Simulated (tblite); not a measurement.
C4H8GeO2: saddle-point search

The run: saddle-point search of C4H8GeO2. Method and program: GFN2-xTB saddle search (eigenvector following) and harmonic vibrations, gas phase (tblite 0.8.0).

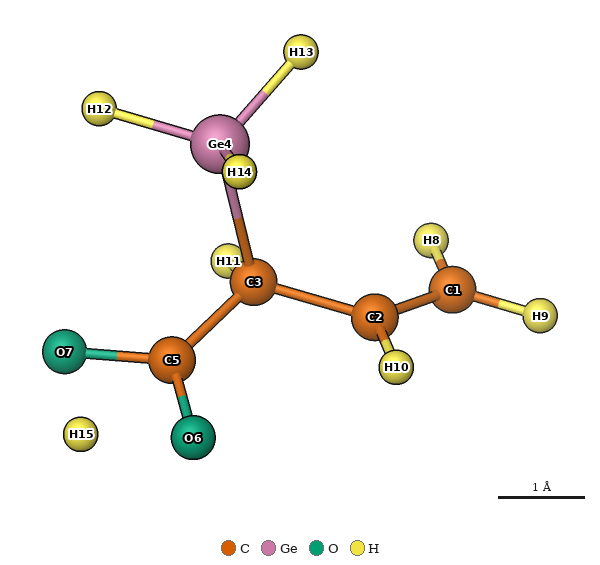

**Figure 1.** The input geometry (ball-and-stick view, seen at a tilt; atoms are numbered from 1 in the order of the input). Sticks mark near contacts.

The input:
```
{"job": {"xc": "GFN2-xTB", "basis": "xTB", "kind": "saddle"}, "charge": 0, "multiplicity": 1}
C     -2.350511    -0.161809    -0.730315
C     -1.036289    -0.218994    -0.854547
C     -0.112271    -0.319583     0.301378
Ge     0.668271     1.471125     0.802010
C      1.139102    -1.020804     0.039646
O      1.652803    -1.264038    -1.093464
O      1.950801    -1.365623     0.958276
H     -2.827296    -0.203020     0.236879
H     -2.997395    -0.078088    -1.585738
H     -0.558819    -0.186640    -1.824863
H     -0.597280    -0.716535     1.194095
H      1.512527     1.317006     2.022411
H     -0.479207     2.403075     1.052530
H      1.492369     2.001378    -0.326620
H      2.543194    -1.657451    -0.191679
```

The first line tells a small driver script what to run in tblite; the rest is the geometry in Å.

Launched with:
```bash
OMP_NUM_THREADS=1 python <driver script> task.json out
```

The program's output:
```
step      E/eV     max force
  0    -615.47319   0.0316
  1    -615.47396   0.3112
  2    -615.47438   0.1127
  3    -615.47389   0.0172
  4    -615.47438   0.0324
  5    -615.47472   0.0505
  6    -615.47502   0.0332
  7    -615.47533   0.0499
  8    -615.47555   0.0232
  9    -615.47541   0.1500
 10    -615.47560   0.0362
 11    -615.47568   0.0059
 12    -615.47571   0.0317
 13    -615.47570   0.0020
lowest wavenumbers (cm-1): -1753.5 28.4 61.4 96.9 132.5 171.8
```

Trajectory as extended XYZ (Å, eV, eV/Å), 12 frames, from step=0 to step=13:
```
15
Properties=species:S:1:pos:R:3:forces:R:3 step=0 energy=-615.47319
C    -2.3505   -0.1618   -0.7303    0.0030   0.0010  -0.0100
C    -1.0363   -0.2190   -0.8545    0.0000  -0.0150   0.0010
C    -0.1123   -0.3196    0.3014    0.0030   0.0060   0.0050
Ge    0.6683    1.4711    0.8020    0.0090   0.0180   0.0030
C     1.1391   -1.0208    0.0396   -0.0020   0.0020  -0.0090
O     1.6528   -1.2640   -1.0935   -0.0140   0.0200   0.0030
O     1.9508   -1.3656    0.9583    0.0150  -0.0130  -0.0130
H    -2.8273   -0.2030    0.2369   -0.0070   0.0040  -0.0260
H    -2.9974   -0.0781   -1.5857   -0.0120  -0.0060   0.0060
H    -0.5588   -0.1866   -1.8249   -0.0080   0.0050   0.0050
H    -0.5973   -0.7165    1.1941    0.0240  -0.0130   0.0070
H     1.5125    1.3170    2.0224    0.0040   0.0070   0.0020
H    -0.4792    2.4031    1.0525    0.0100  -0.0090  -0.0020
H     1.4924    2.0014   -0.3266   -0.0050  -0.0080   0.0030
H     2.5432   -1.6575   -0.1917   -0.0180  -0.0010   0.0260
15
Properties=species:S:1:pos:R:3:forces:R:3 step=1 energy=-615.47396
C    -2.3540   -0.1819   -0.7381    0.0220  -0.0010   0.0030
C    -1.0368   -0.2080   -0.8443   -0.0240  -0.0020  -0.0040
C    -0.1195   -0.3126    0.3173    0.0090  -0.0040   0.0000
Ge    0.6822    1.4769    0.7913    0.0110   0.0110  -0.0010
C     1.1287   -1.0175    0.0535    0.1180  -0.0550  -0.0150
O     1.6780   -1.1755   -1.0827   -0.0320  -0.0060   0.2950
O     1.9019   -1.4519    0.9711   -0.0930   0.0640  -0.2900
H    -2.8466   -0.2493    0.2196    0.0080   0.0010  -0.0190
H    -2.9904   -0.1001   -1.6017    0.0000  -0.0010   0.0030
H    -0.5487   -0.1481   -1.8085   -0.0100   0.0010   0.0130
H    -0.6036   -0.7085    1.2105    0.0030  -0.0030   0.0000
H     1.5636    1.3293    1.9879   -0.0050   0.0030  -0.0080
H    -0.4540    2.4125    1.0738    0.0050  -0.0030   0.0000
H     1.4723    1.9943   -0.3668   -0.0080  -0.0060   0.0090
H     2.5270   -1.6595   -0.1829   -0.0050   0.0010   0.0130
15
Properties=species:S:1:pos:R:3:forces:R:3 step=2 energy=-615.47438
C    -2.3536   -0.1762   -0.7392    0.0010  -0.0010   0.0000
C    -1.0372   -0.2126   -0.8454   -0.0020   0.0000   0.0000
C    -0.1177   -0.3136    0.3148   -0.0030   0.0020   0.0000
Ge    0.6789    1.4749    0.8008   -0.0020  -0.0010   0.0000
C     1.1312   -1.0168    0.0479   -0.0430   0.0200   0.0060
O     1.6532   -1.2277   -1.0870    0.0100   0.0050  -0.1080
O     1.9320   -1.3967    0.9597    0.0340  -0.0270   0.1040
H    -2.8466   -0.2328    0.2185    0.0000  -0.0010  -0.0010
H    -2.9898   -0.0957   -1.6031    0.0010  -0.0010   0.0020
H    -0.5508   -0.1625   -1.8106    0.0000   0.0000  -0.0010
H    -0.5988   -0.7131    1.2082    0.0010   0.0010   0.0000
H     1.5456    1.3250    2.0063    0.0010   0.0000   0.0000
H    -0.4588    2.4122    1.0695    0.0000   0.0010  -0.0010
H     1.4828    1.9927   -0.3467    0.0010   0.0010  -0.0020
H     2.5294   -1.6570   -0.1936    0.0000  -0.0010  -0.0010
15
Properties=species:S:1:pos:R:3:forces:R:3 step=3 energy=-615.47389
C    -2.3524   -0.1670   -0.7324    0.0030   0.0000  -0.0050
C    -1.0374   -0.2181   -0.8508   -0.0020  -0.0070   0.0010
C    -0.1139   -0.3172    0.3060    0.0010   0.0030   0.0030
Ge    0.6725    1.4726    0.8023    0.0050   0.0100   0.0010
C     1.1367   -1.0183    0.0411    0.0010   0.0000  -0.0040
O     1.6529   -1.2480   -1.0939   -0.0070   0.0130   0.0080
O     1.9450   -1.3772    0.9572    0.0040  -0.0080  -0.0130
H    -2.8348   -0.2106    0.2316   -0.0040   0.0010  -0.0140
H    -2.9961   -0.0865   -1.5906   -0.0050  -0.0030   0.0030
H    -0.5576   -0.1821   -1.8198   -0.0040   0.0030   0.0030
H    -0.5957   -0.7158    1.1996    0.0120  -0.0070   0.0040
H     1.5170    1.3206    2.0230    0.0030   0.0040   0.0000
H    -0.4717    2.4084    1.0510    0.0060  -0.0040  -0.0010
H     1.4974    1.9954   -0.3287   -0.0030  -0.0040   0.0010
H     2.5382   -1.6560   -0.1956   -0.0100   0.0000   0.0140
15
Properties=species:S:1:pos:R:3:forces:R:3 step=4 energy=-615.47438
C    -2.3544   -0.1734   -0.7334    0.0040   0.0000  -0.0020
C    -1.0387   -0.2157   -0.8476   -0.0040  -0.0030   0.0000
C    -0.1161   -0.3151    0.3100    0.0010   0.0010   0.0010
Ge    0.6771    1.4737    0.8006    0.0030   0.0050   0.0000
C     1.1339   -1.0163    0.0432    0.0110  -0.0050  -0.0040
O     1.6571   -1.2261   -1.0930   -0.0050   0.0080   0.0310
O     1.9348   -1.3949    0.9579   -0.0080  -0.0020  -0.0310
H    -2.8408   -0.2237    0.2281   -0.0010   0.0000  -0.0080
H    -2.9958   -0.0940   -1.5936   -0.0020  -0.0010   0.0010
H    -0.5568   -0.1724   -1.8153   -0.0030   0.0020   0.0030
H    -0.5964   -0.7142    1.2041    0.0050  -0.0030   0.0020
H     1.5223    1.3235    2.0212    0.0030   0.0020  -0.0010
H    -0.4631    2.4143    1.0476    0.0030  -0.0020   0.0000
H     1.5028    1.9882   -0.3333   -0.0030  -0.0020   0.0000
H     2.5341   -1.6539   -0.1965   -0.0050   0.0000   0.0070
15
Properties=species:S:1:pos:R:3:forces:R:3 step=5 energy=-615.47472
C    -2.3554   -0.1782   -0.7347    0.0040  -0.0010   0.0000
C    -1.0392   -0.2129   -0.8452   -0.0040  -0.0010  -0.0010
C    -0.1180   -0.3138    0.3135    0.0020   0.0000   0.0000
Ge    0.6804    1.4745    0.7978    0.0020   0.0030  -0.0010
C     1.1315   -1.0155    0.0462    0.0190  -0.0090  -0.0040
O     1.6632   -1.2054   -1.0900   -0.0050   0.0050   0.0500
O     1.9236   -1.4142    0.9601   -0.0160   0.0040  -0.0470
H    -2.8448   -0.2357    0.2248    0.0010   0.0000  -0.0060
H    -2.9946   -0.0985   -1.5964   -0.0010  -0.0010   0.0010
H    -0.5551   -0.1623   -1.8116   -0.0020   0.0010   0.0030
H    -0.5983   -0.7127    1.2075    0.0020  -0.0010   0.0010
H     1.5322    1.3260    2.0143    0.0020   0.0010  -0.0020
H    -0.4569    2.4172    1.0498    0.0010  -0.0010   0.0010
H     1.5004    1.9846   -0.3418   -0.0030  -0.0010  -0.0010
H     2.5310   -1.6533   -0.1945   -0.0020   0.0000   0.0040
15
Properties=species:S:1:pos:R:3:forces:R:3 step=7 energy=-615.47533
C    -2.3529   -0.1787   -0.7388    0.0010  -0.0010   0.0000
C    -1.0361   -0.2105   -0.8425   -0.0010   0.0000   0.0000
C    -0.1194   -0.3145    0.3199    0.0010  -0.0010   0.0000
Ge    0.6804    1.4765    0.7905    0.0040   0.0050   0.0000
C     1.1293   -1.0181    0.0550    0.0180  -0.0090  -0.0010
O     1.6828   -1.1659   -1.0776   -0.0040   0.0000   0.0460
O     1.8987   -1.4612    0.9670   -0.0170   0.0090  -0.0460
H    -2.8475   -0.2406    0.2176    0.0000  -0.0010  -0.0010
H    -2.9876   -0.0974   -1.6037    0.0000   0.0000   0.0000
H    -0.5471   -0.1553   -1.8061    0.0000   0.0010   0.0010
H    -0.6025   -0.7123    1.2128    0.0000   0.0000   0.0000
H     1.5675    1.3331    1.9833   -0.0030   0.0010  -0.0060
H    -0.4566    2.4095    1.0779    0.0040  -0.0020   0.0000
H     1.4634    1.9937   -0.3718   -0.0040  -0.0020   0.0050
H     2.5277   -1.6582   -0.1838   -0.0010   0.0000   0.0020
15
Properties=species:S:1:pos:R:3:forces:R:3 step=8 energy=-615.47555
C    -2.3524   -0.1870   -0.7426    0.0060  -0.0010   0.0030
C    -1.0349   -0.2034   -0.8412   -0.0060   0.0000  -0.0020
C    -0.1211   -0.3103    0.3234    0.0010  -0.0010   0.0010
Ge    0.6845    1.4796    0.7873    0.0030   0.0030   0.0010
C     1.1253   -1.0187    0.0601    0.0070  -0.0040   0.0040
O     1.6865   -1.1542   -1.0699    0.0000   0.0010   0.0120
O     1.8847   -1.4795    0.9710   -0.0090   0.0040  -0.0210
H    -2.8506   -0.2645    0.2109    0.0040   0.0000  -0.0060
H    -2.9842   -0.1034   -1.6094    0.0000   0.0000   0.0010
H    -0.5426   -0.1332   -1.8023   -0.0040  -0.0010   0.0050
H    -0.6072   -0.7063    1.2154    0.0000   0.0000   0.0000
H     1.5902    1.3356    1.9661   -0.0030   0.0010  -0.0050
H    -0.4479    2.4116    1.0947    0.0040  -0.0020  -0.0010
H     1.4486    1.9985   -0.3864   -0.0030  -0.0010   0.0040
H     2.5213   -1.6646   -0.1771    0.0000   0.0000   0.0040
15
Properties=species:S:1:pos:R:3:forces:R:3 step=9 energy=-615.47541
C    -2.3521   -0.1934   -0.7447    0.0040   0.0000   0.0010
C    -1.0343   -0.1985   -0.8390   -0.0040   0.0000  -0.0010
C    -0.1232   -0.3080    0.3276    0.0040  -0.0020   0.0000
Ge    0.6880    1.4820    0.7812    0.0030   0.0030   0.0000
C     1.1218   -1.0191    0.0660    0.0580  -0.0260  -0.0070
O     1.7015   -1.1204   -1.0605   -0.0180  -0.0130   0.1430
O     1.8617   -1.5167    0.9750   -0.0420   0.0410  -0.1380
H    -2.8527   -0.2822    0.2064    0.0020   0.0000  -0.0020
H    -2.9816   -0.1087   -1.6131    0.0000   0.0000   0.0000
H    -0.5392   -0.1175   -1.7979   -0.0020   0.0000   0.0020
H    -0.6118   -0.7025    1.2187    0.0000   0.0000  -0.0010
H     1.6118    1.3398    1.9463   -0.0020   0.0000  -0.0020
H    -0.4398    2.4127    1.1074    0.0000   0.0000   0.0000
H     1.4331    2.0004   -0.4042   -0.0010  -0.0010   0.0020
H     2.5167   -1.6678   -0.1693   -0.0010   0.0000   0.0020
15
Properties=species:S:1:pos:R:3:forces:R:3 step=10 energy=-615.47560
C    -2.3521   -0.1900   -0.7442    0.0000   0.0000   0.0000
C    -1.0345   -0.2009   -0.8404    0.0000   0.0000   0.0000
C    -0.1221   -0.3089    0.3252   -0.0010   0.0010   0.0000
Ge    0.6861    1.4807    0.7855    0.0000   0.0000   0.0000
C     1.1236   -1.0189    0.0627   -0.0140   0.0070   0.0010
O     1.6902   -1.1458   -1.0652    0.0050   0.0040  -0.0340
O     1.8769   -1.4899    0.9722    0.0090  -0.0120   0.0330
H    -2.8516   -0.2733    0.2079    0.0000   0.0000   0.0000
H    -2.9826   -0.1056   -1.6120    0.0000   0.0000   0.0000
H    -0.5409   -0.1252   -1.8003    0.0000  -0.0010   0.0000
H    -0.6094   -0.7044    1.2166    0.0000   0.0000   0.0000
H     1.6008    1.3367    1.9570   -0.0010   0.0000  -0.0010
H    -0.4439    2.4120    1.1026    0.0010   0.0000  -0.0010
H     1.4406    2.0001   -0.3937    0.0000   0.0000   0.0010
H     2.5189   -1.6665   -0.1738    0.0000   0.0000   0.0000
15
Properties=species:S:1:pos:R:3:forces:R:3 step=11 energy=-615.47568
C    -2.3522   -0.1903   -0.7433    0.0000   0.0000   0.0000
C    -1.0346   -0.2011   -0.8396    0.0000   0.0000   0.0000
C    -0.1223   -0.3093    0.3261    0.0000   0.0000   0.0000
Ge    0.6863    1.4809    0.7833    0.0000   0.0000   0.0000
C     1.1235   -1.0189    0.0636   -0.0020   0.0010   0.0000
O     1.6977   -1.1301   -1.0627    0.0010   0.0010  -0.0040
O     1.8694   -1.5049    0.9715    0.0010  -0.0030   0.0050
H    -2.8516   -0.2734    0.2089    0.0000   0.0000   0.0000
H    -2.9828   -0.1062   -1.6110    0.0000   0.0000   0.0000
H    -0.5409   -0.1255   -1.7995    0.0000   0.0000   0.0000
H    -0.6098   -0.7049    1.2174    0.0000   0.0000   0.0000
H     1.6017    1.3388    1.9546    0.0000   0.0000  -0.0010
H    -0.4434    2.4125    1.1005    0.0000   0.0000   0.0000
H     1.4400    1.9983   -0.3970    0.0000   0.0000   0.0000
H     2.5190   -1.6659   -0.1727    0.0000   0.0000   0.0000
15
Properties=species:S:1:pos:R:3:forces:R:3 step=13 energy=-615.47570
C    -2.3520   -0.1907   -0.7434    0.0000   0.0000   0.0000
C    -1.0344   -0.2008   -0.8392    0.0000   0.0000   0.0000
C    -0.1225   -0.3093    0.3269    0.0000   0.0000   0.0000
Ge    0.6864    1.4813    0.7819    0.0000   0.0000   0.0000
C     1.1232   -1.0191    0.0646    0.0010   0.0000   0.0000
O     1.7017   -1.1221   -1.0605    0.0000   0.0000   0.0020
O     1.8647   -1.5136    0.9715   -0.0010   0.0000  -0.0010
H    -2.8517   -0.2746    0.2086    0.0000   0.0000   0.0000
H    -2.9824   -0.1066   -1.6112    0.0000   0.0000   0.0000
H    -0.5403   -0.1244   -1.7988    0.0000   0.0000   0.0000
H    -0.6103   -0.7048    1.2180    0.0000   0.0000   0.0000
H     1.6049    1.3402    1.9512    0.0000   0.0000   0.0000
H    -0.4428    2.4123    1.1021    0.0000   0.0000   0.0000
H     1.4369    1.9985   -0.4004    0.0000   0.0000   0.0000
H     2.5187   -1.6663   -0.1715    0.0000   0.0000   0.0000
```

Key numbers:

- outcome: converged
- total energy: −615.4757 eV
- point group: C1
- hardware: 1 CPU thread, shared host
- wall time: 4.5 s
- peak memory: 0.19 GiB

Hardware: one thread of Arm Neoverse V1. The machine was shared with other jobs.
